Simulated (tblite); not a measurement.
# C8H16Si: the cost of one run

The runs use tblite 0.8.0 and PySCF 2.14.0, with density-fitted response routines of our own; the level of theory stands in each step. All values are computed, except where a source is named. Atoms are numbered from 0 throughout.

**1. The molecule as given**

25 atoms, charge 0, multiplicity 1; geometry from: force field or distance geometry start.

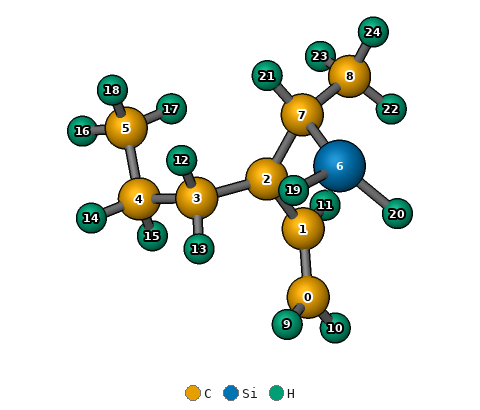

As it starts; carbon amber, silicon blue, hydrogen teal, atoms numbered; sticks join atoms by distance.

**2. Optimising the geometry with GFN2-xTB**

The job: settings as JSON, then the geometry in Å.

```
{"job": {"kind": "relax", "xc": "GFN2-xTB", "basis": "xTB"}, "charge": 0, "multiplicity": 1}
C     -0.983100     1.880900    -1.679800
C     -0.759300     0.619400    -1.329600
C     -0.315100     0.114400     0.016800
C      0.754100     0.868900     0.793000
C      2.128100     0.748300     0.141300
C      2.655200    -0.677000     0.113700
Si    -2.174800     0.176800     1.308100
C     -1.021400    -1.019900     0.665700
C     -1.541300    -2.152500    -0.178100
H     -0.904300     2.702000    -0.970400
H     -1.284400     2.123700    -2.698000
H     -0.849400    -0.146900    -2.095000
H      0.831700     0.473300     1.834500
H      0.494500     1.921600     0.887700
H      2.834500     1.389500     0.685400
H      2.087800     1.134800    -0.879600
H      3.667800    -0.694400    -0.310200
H      2.023900    -1.337800    -0.486800
H      2.715400    -1.083600     1.135600
H     -1.711700     1.101400     2.383000
H     -3.191000     0.749900     0.392800
H     -0.448200    -1.500400     1.452200
H     -2.227700    -1.811700    -0.953500
H     -0.718300    -2.677600    -0.662600
H     -2.074100    -2.879000     0.442900
```

On the command line:

```
> OMP_NUM_THREADS=1 python probes_run.py task.json out
```

One launch serves the whole session: the jobs run in the order shown.

Q: Estimate the wall time and peak memory of this first job on 1 thread of Arm Neoverse N1, shared host.

About 2.2 s, with a peak of 0.19 GiB.
